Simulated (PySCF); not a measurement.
# C6H8F2: NMR shielding calculation

- system: C6H8F2
- method: GIAO PBE0/pcSseg-1 NMR shielding, non-relativistic, gas phase (PySCF 2.14.0)

The geometry comes from this level: GFN2-xTB. Figures and captions count atoms from 1; the log counts them from 0 in places.

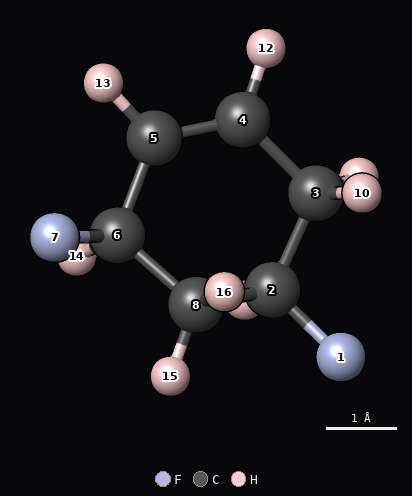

Figure 1. The structure (ball-and-stick view, seen at a tilt; atoms are numbered from 1 in the order of the input). Bond lengths as drawn: C–C 1.32 to 1.53 Å, C–F 1.38 Å and C–H 1.08 to 1.10 Å.

## Input
```
{"job": {"kind": "nmr", "xc": "PBE0", "basis": "pcSseg-1"}, "charge": 0, "multiplicity": 1}
F      0.554070    -2.445951     0.663495
C      0.419521    -1.233554     0.014189
C      1.333204    -0.204382     0.671303
C      0.978559     1.185449     0.245044
C     -0.140985     1.502141    -0.383450
C     -1.186276     0.489396    -0.745451
F     -2.443100     1.027965    -0.530580
C     -1.034679    -0.785526     0.076921
H      0.720046    -1.416470    -1.026457
H      1.228191    -0.286725     1.758100
H      2.377409    -0.418351     0.432521
H      1.702668     1.949469     0.487566
H     -0.367439     2.519359    -0.663921
H     -1.149136     0.271821    -1.824461
H     -1.692183    -1.570574    -0.299245
H     -1.307469    -0.575122     1.113013
```

The first line tells a small driver script what to run in PySCF; the rest is the geometry in Å.

Run as:
```bash
OMP_NUM_THREADS=1 python <driver script> task.json out
```

## Output
```
coarse grid: 13648 points
cycle   1  E = -432.4686937295  dE =  1.089e+00  |g| = 6.616e-01  |ddm| = 3.529e+00
cycle   2  E = -432.4210565380  dE =  4.764e-02  |g| = 9.043e-01  |ddm| = 1.225e+00
cycle   3  E = -432.5447913129  dE = -1.237e-01  |g| = 8.513e-02  |ddm| = 7.434e-01
cycle   4  E = -432.5460632409  dE = -1.272e-03  |g| = 3.601e-02  |ddm| = 9.307e-02
cycle   5  E = -432.5463575980  dE = -2.944e-04  |g| = 4.977e-03  |ddm| = 3.652e-02
cycle   6  E = -432.5463604049  dE = -2.807e-06  |g| = 3.264e-03  |ddm| = 6.452e-03
cycle   7  E = -432.5463630638  dE = -2.659e-06  |g| = 4.538e-04  |ddm| = 2.882e-03
final grid: 133432 points
cycle   8  E = -432.6089915213  dE = -4.935e-05  |g| = 9.257e-03  |ddm| = 3.599e-02
cycle   9  E = -432.6089756872  dE =  1.583e-05  |g| = 1.333e-02  |ddm| = 1.859e-02
cycle  10  E = -432.6090108943  dE = -3.521e-05  |g| = 1.231e-03  |ddm| = 1.087e-02
cycle  11  E = -432.6090111536  dE = -2.593e-07  |g| = 2.633e-04  |ddm| = 1.224e-03
cycle  12  E = -432.6090111650  dE = -1.142e-08  |g| = 5.650e-05  |ddm| = 2.483e-04
cycle  13  E = -432.6090111654  dE = -3.782e-10  |g| = 3.861e-05  |ddm| = 7.359e-05
cycle  14  E = -432.6090111658  dE = -3.685e-10  |g| = 4.588e-06  |ddm| = 3.268e-05
```

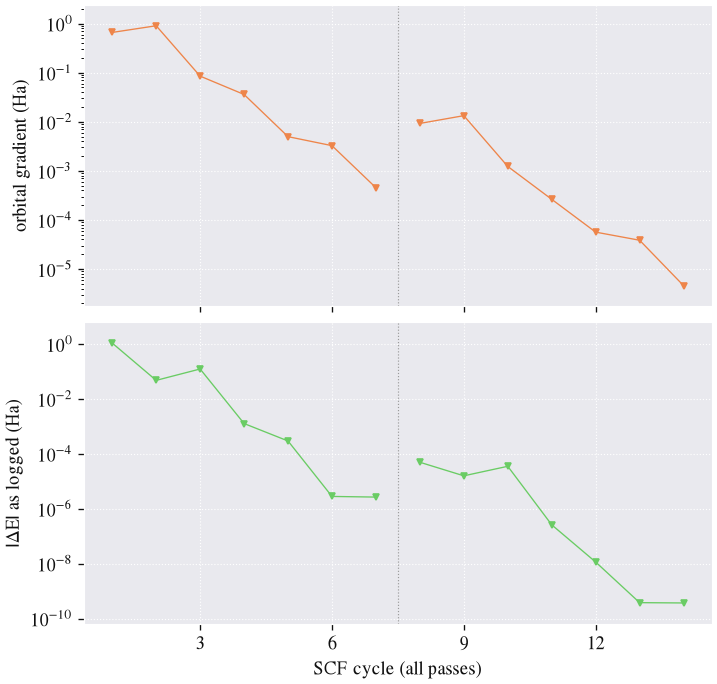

Figure 2. Convergence of the self-consistent field: orbital gradient and size of the energy change against the SCF cycle. The dotted line marks the change from a coarse to the final integration grid. The first 7 cycles use a coarse grid, the final grid takes over at cycle 8, and the field converges after 14 cycles in all.

```
converged SCF energy = -432.6090111658

GIAO shielding tensors (ppm)
atom      isotropic    diamagn.    paramagn.     s11        s22        s33       span
  0 F      378.931     471.166     -92.235    353.673    380.755    402.365     48.693
  1 C       96.685     244.311    -147.626     56.363     79.151    154.541     98.178
  2 C      149.953     248.112     -98.159    136.359    150.903    162.596     26.237
  3 C       53.160     255.613    -202.454    -56.807     58.160    158.126    214.933
  4 C       49.263     254.819    -205.556    -58.814     58.269    148.333    207.148
  5 C       95.252     244.337    -149.084     60.519     81.400    143.839     83.320
  6 F      382.641     471.725     -89.084    353.763    383.961    410.200     56.437
  7 C      145.993     248.657    -102.664    126.367    148.532    163.080     36.713
  8 H       26.863      30.371      -3.509     24.155     27.590     28.843      4.689
  9 H       29.281      29.465      -0.185     26.468     27.465     33.909      7.441
 10 H       29.113      29.096       0.017     25.091     27.503     34.745      9.654
 11 H       25.758      29.955      -4.197     23.268     26.528     27.476      4.208
 12 H       25.497      30.205      -4.708     23.667     25.603     27.222      3.555
 13 H       26.256      29.532      -3.276     22.943     27.171     28.653      5.710
 14 H       29.038      29.435      -0.397     25.400     28.041     33.673      8.274
 15 H       29.736      30.493      -0.757     27.332     28.752     33.125      5.792
```

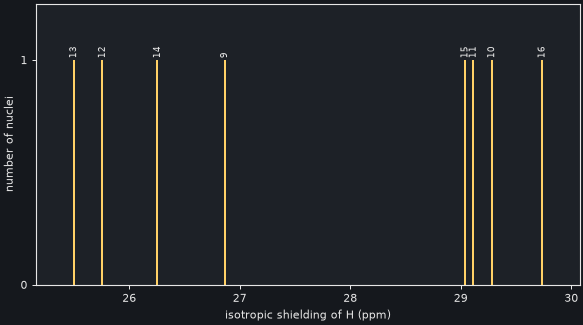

Figure 3. Isotropic shieldings of the hydrogen nuclei in this fixed geometry, labelled by atom number; shielding grows to the right, so chemical shift grows to the left. The least shielded is H13 (25.5 ppm), the most shielded H16 (29.7 ppm).

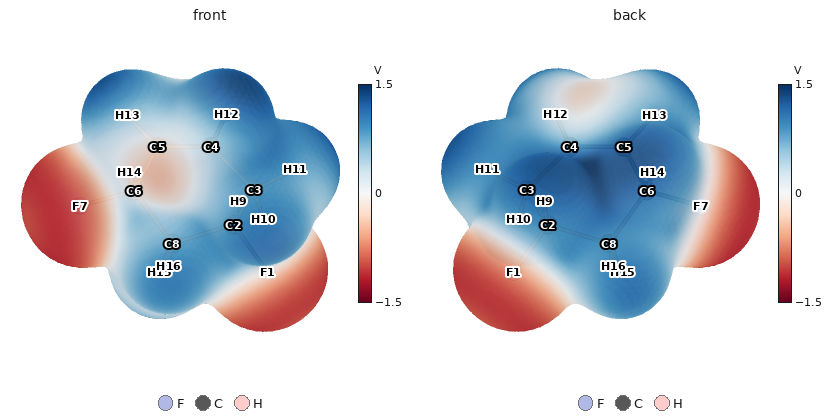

Figure 4. The molecular electrostatic potential painted on the density surface at 0.004 e/bohr³, seen at a tilt and from behind; red is negative and blue positive. A positive charge is drawn to the negative regions and a negative charge to the positive ones.

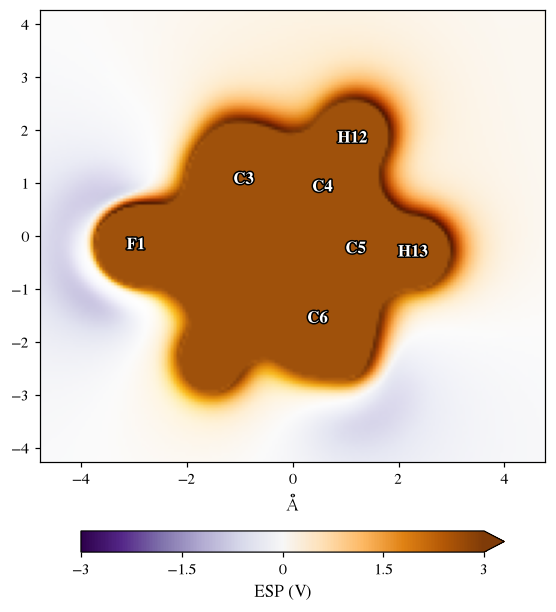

Figure 5. Electrostatic potential on the plane of atoms C5, C4 and H12. The section cuts through F, C and H sites.

## Summary

```tsv
quantity	value
outcome	converged
total energy	−432.609011 hartree
HOMO	−7.75 eV
LUMO	−0.10 eV
dipole moment	1.99 D
isotropic shielding, F	378.9 to 382.6 ppm
isotropic shielding, C	49.3 to 150.0 ppm
isotropic shielding, H	25.5 to 29.7 ppm
hardware	1 CPU thread, shared host
wall time	29 s
peak memory	0.86 GiB
```

Hardware used: one thread of Arm Neoverse V1. The machine was shared with other jobs.
